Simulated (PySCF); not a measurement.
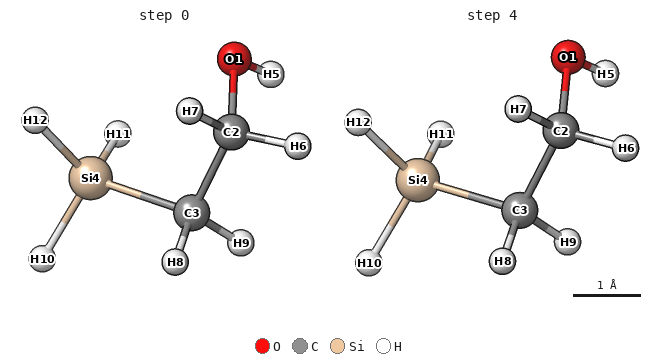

The structure of C$_{2}$H$_{8}$OSi before (left) and after (right) a relaxation, at one scale.

A ball-and-stick model, seen from a free direction.

The start comes from GFN2-xTB.

Computed with PBE0-D3(BJ)/def2-SVP geometry optimisation, gas phase (PySCF 2.14.0, density-fitted response routines). 

### Summarise the run.

After 4 geometry steps the energy has fallen by 0.059 eV. The largest force component goes from 0.68 to 0.011 eV/Å. H5 moves most after the best rigid fit: 0.11 Å. Largest moves by element: H 0.11 Å, O 0.10 Å, C 0.04 Å, Si 0.03 Å. Near-neighbour distances that change, for instance: Si4–H10 1.467 → 1.497 Å, Si4–H11 1.464 → 1.494 Å, C3–Si4 1.908 → 1.895 Å, C3–H9 1.092 → 1.106 Å. Bond angles that change, for instance: C2–C3–Si4 109.4° → 112.3°, Si4–C3–H8 111.6° → 109.3°, Si4–C3–H9 110.1° → 108.1°. The run took of the order of 14 core-seconds on a shared host.
